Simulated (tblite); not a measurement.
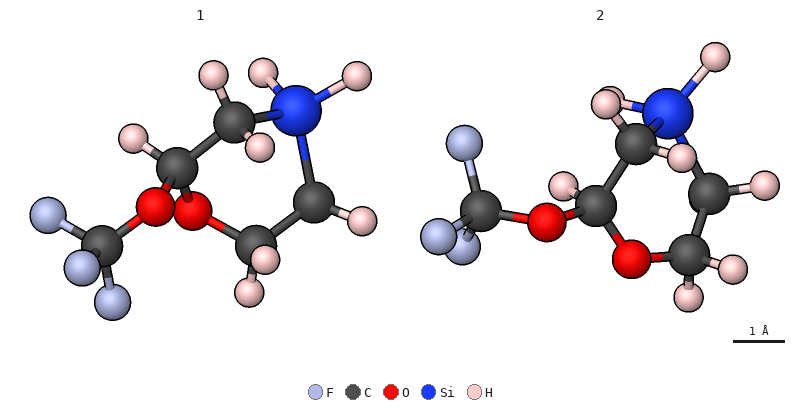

Two geometries of C₅H₉F₃O₂Si, drawn at one scale. One is the start of a relaxation, the other its converged end. The picture is a ball-and-stick view, seen at a tilt.

These are results of GFN2-xTB geometry optimisation, gas phase (tblite), not measurements. 

Which one is relaxed?

Answer. Structure 1 is the relaxed one. After 187 geometry steps the energy has fallen by 154.6 kJ/mol. An F atom moves most after the best rigid fit: 1.58 Å. Largest moves by element: F 1.58 Å, O 1.51 Å, H 1.38 Å, C 0.88 Å, Si 0.56 Å. Among the contacts that change: C–O 1.325 → 1.429 Å, C–F 1.409 → 1.334 Å, C–O 1.380 → 1.315 Å, C–C 1.475 → 1.528 Å. Among the angles between lasting bonds that change: C–C–O 123.0° → 110.9°, C–O–C 124.8° → 115.7°, Si–C–H 104.4° → 112.9°. Among other motions, torsion angles change about C–O by about 85°, C–O by about 65°, C–O by about 60°.

Cost: the GFN2-xTB geometry optimisation behind this (20 atoms in its input) took 1.9 s of wall time on one thread of Arm Neoverse V1, with a peak memory of 0.18 GiB. The host was shared, so the time is rough.
